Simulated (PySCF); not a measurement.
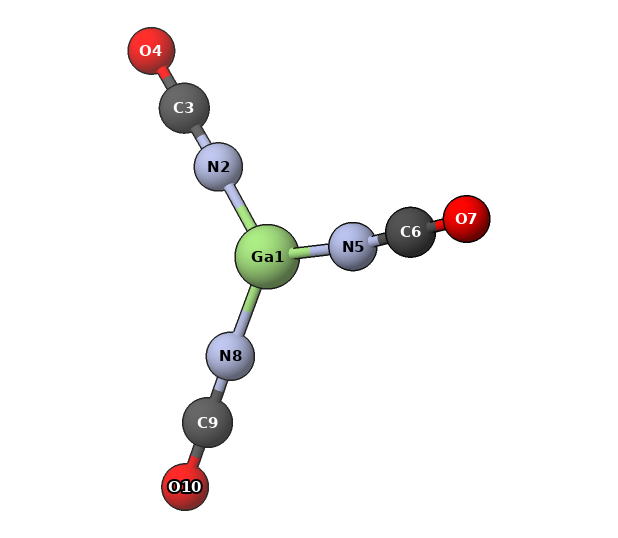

Computed geometry: PBE0-D3(BJ)/def2-SVP optimisation. No frequency run is at hand to confirm it as a minimum. Level of theory: delta-SCF UKS SCAN, pcX-2 on the ionised atom (unc-x2c-TZVPall on a metal), pcseg-1 elsewhere, spin-free X2C (PySCF 2.14.0).

Give the core-electron binding energies (to vacuum) of N2 1s, C3 1s, O4 1s.

| atom | level | binding energy (eV) |
| --- | --- | --- |
| N2 | 1s | 405.8 |
| C3 | 1s | 295.3 |
| O4 | 1s | 539.6 |

The PySCF run behind this (10 atoms in its input) took 23 s on one thread of Arm Neoverse V2, with a peak memory of 0.62 GiB. The host was shared with other jobs, which can slow a run.
